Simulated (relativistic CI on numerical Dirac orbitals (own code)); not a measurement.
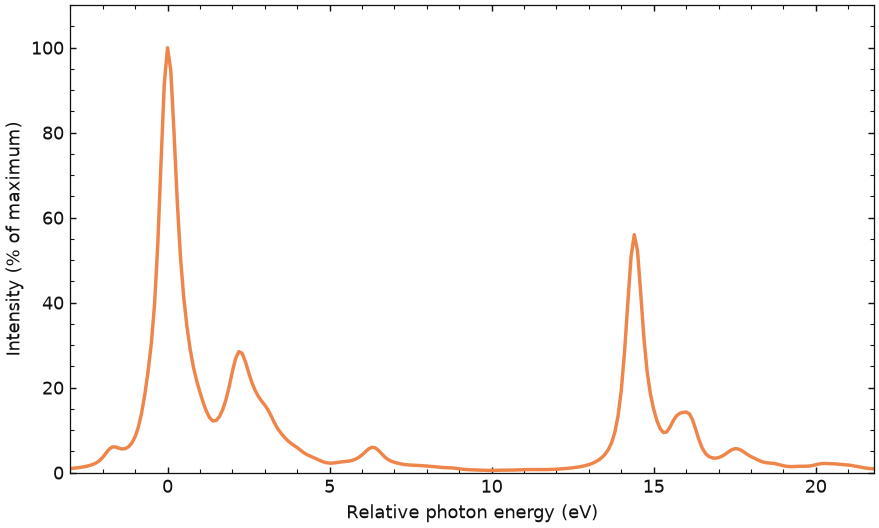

L₂,₃ X-ray absorption of nominal Co³⁺ (d⁶) with Δ = 2.5, U_dd = 7.3, U_pd = 9.5, 10Dq = 1.65 (ligand 1), V(eg) = 2, V(t2g) = −1.1 eV, final-state hopping scaled by 0.9. Charge-transfer multiplet model of a cubic metal–ligand cluster, up to 2 ligand holes (L), atomic integrals computed for Dirac–Coulomb–Breit ions and scaled by 0.8, 300 K, Voigt broadening (Lorentzian 0.4 eV, Gaussian 0.3 eV). Energies are counted from the highest peak in the lower part of the range.

**Describe the spectrum and the ground state.**

The main maxima lie at 0.0 eV (100), 2.2 eV (28), 14.4 eV (56) and 16.0 eV (14), heights in % of the largest. The features below about 10 eV belong to the L₃ edge, those above mostly to the L₂ edge. The ground state is 55 % d⁶, 41 % d⁷L and 4 % d⁸L², with 6.48 d electrons and S = 0.06.
